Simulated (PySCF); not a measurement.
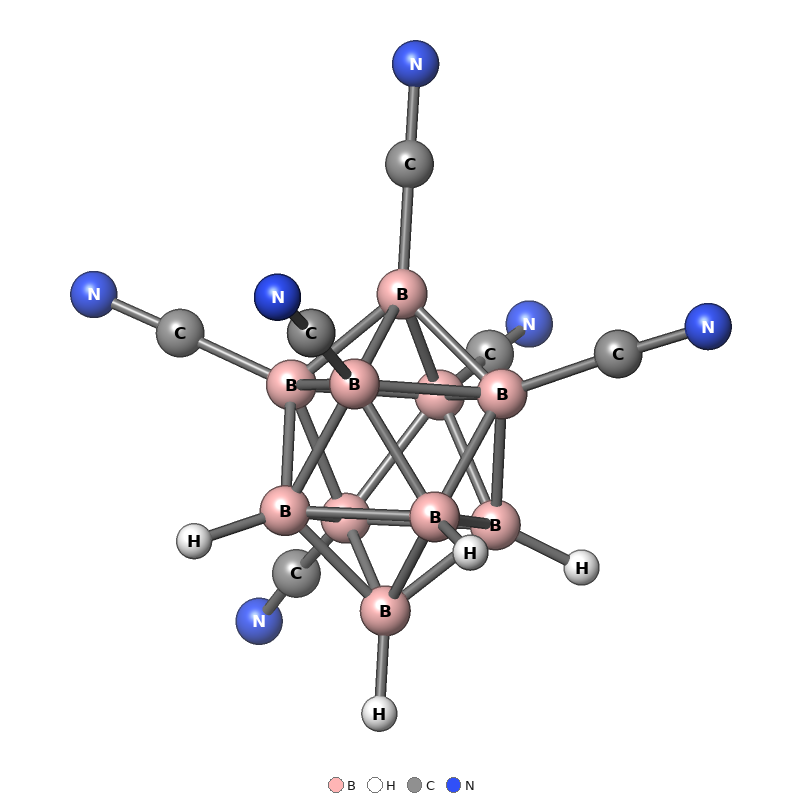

Charge −2, singlet. The geometry was computed by an optimisation with GFN2-xTB. No frequency run is at hand to confirm it as a minimum. Level of theory: PBE0/def2-SVP, gas phase (PySCF 2.14.0).

What is the HOMO energy (Kohn–Sham orbital)?

Answer. −1.18 eV.

Give the mean static polarisability at this level.

Answer. 198.0 bohr³.

The geometry is semi-empirical. Around B such bond lengths and angles can be off by a tenth of an ångström or more and by several degrees, and values that hang on the shape move with them.

The TDDFT PBE0/def2-SVP run behind this (26 atoms in its input) took 4.1 min on one thread of Arm Neoverse N1, with a peak memory of 0.65 GiB. The host was shared with other jobs.
